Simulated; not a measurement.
# Formation energy of Mg_B in BN

Mg on a B site (Mg_B) in BN (P6₃mc), in a supercell of 128 atoms. The energies are r²SCAN results of an electronic-structure code. Formation energies are given with chemical potentials of the pure elements. For B that is the B-rich limit. Other conditions shift all charge states alike, by an amount that depends on the compounds of Mg too. The solid line is the lowest formation energy, dotted lines continue each charge state, and the slope is the charge.

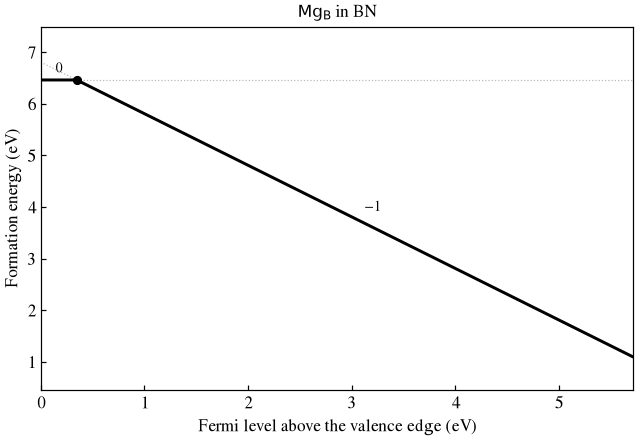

From the valence edge to the conduction edge the lowest charge state goes 0 → −1. The transition level is ε(0/−1) = 0.35 eV above the valence edge.

Charge states from +1 to −1 were run. In charge state +1 carriers would sit in a band of the host, so it is left out. The corrections for finite cell size reach 0.19 eV. The gap is 5.72 eV in r²SCAN, as a rule still less than the measured one. Mg is taken from the pure element. If one of its compounds is more stable under these conditions, the defect costs more, by the same amount in every charge state.

Values given without a source come from calculations.

Wall times in the study that this comes from, which may hold more runs than are used here, all on 4 threads of Arm Neoverse V1, shared host:

| run | level | formula | atoms | charge | k-mesh | cutoff | runs | wall time |
| --- | --- | --- | --- | --- | --- | --- | --- | --- |
| relaxation of atoms | r2SCAN | MgB63N64 | 128 | -1 | 1×1×1 | 500 eV | 1 | 3.9 min |
| relaxation of atoms | r2SCAN, spin-polarised | MgB63N64 | 128 | 0 | 1×1×1 | 500 eV | 1 | 11 min |
| relaxation of atoms | r2SCAN | MgB63N64 | 128 | +1 | 1×1×1 | 500 eV | 1 | 5.1 min |
| relaxation of atoms | r2SCAN, spin-polarised | MgB63N64 | 128 | +1 | 1×1×1 | 500 eV | 1 | 12 min |
| relaxation of atoms | r2SCAN | BN | 16 | 0 | 2×2×2 | 500 eV | 1 | 4.4 s |
| SCF and bands | r2SCAN | BN | 4 | 0 | 12×12×7 | 500 eV | 2 | 5.2 to 5.3 s each |
| SCF, from a saved state | r2SCAN | MgB63N64 | 128 | -1 | 2×2×2 | 500 eV | 1 | 4 min |
| SCF, from a saved state | r2SCAN, spin-polarised | MgB63N64 | 128 | 0 | 2×2×2 | 500 eV | 3 | 9.2 to 10 min each |
| SCF and fields at the nuclei, from a saved state | r2SCAN, spin-polarised | MgB63N64 | 128 | 0 | 2×2×2 | 500 eV | 1 | 9.5 min |
| SCF, from a saved state | r2SCAN | MgB63N64 | 128 | +1 | 2×2×2 | 500 eV | 1 | 4.3 min |
| SCF and fields at the nuclei, from a saved state | r2SCAN, spin-polarised | MgB63N64 | 128 | +1 | 2×2×2 | 500 eV | 1 | 9.2 min |
| SCF | r2SCAN | BN | 16 | 0 | 4×4×4 | 500 eV | 1 | 5.7 s |
| place-levels (post-processing) | r2SCAN | MgB63N64 | 128 | 0 | – | – | 1 | 0.7 s |

Each time is that of one step. Some steps read the files of earlier runs, which need not all be listed here.
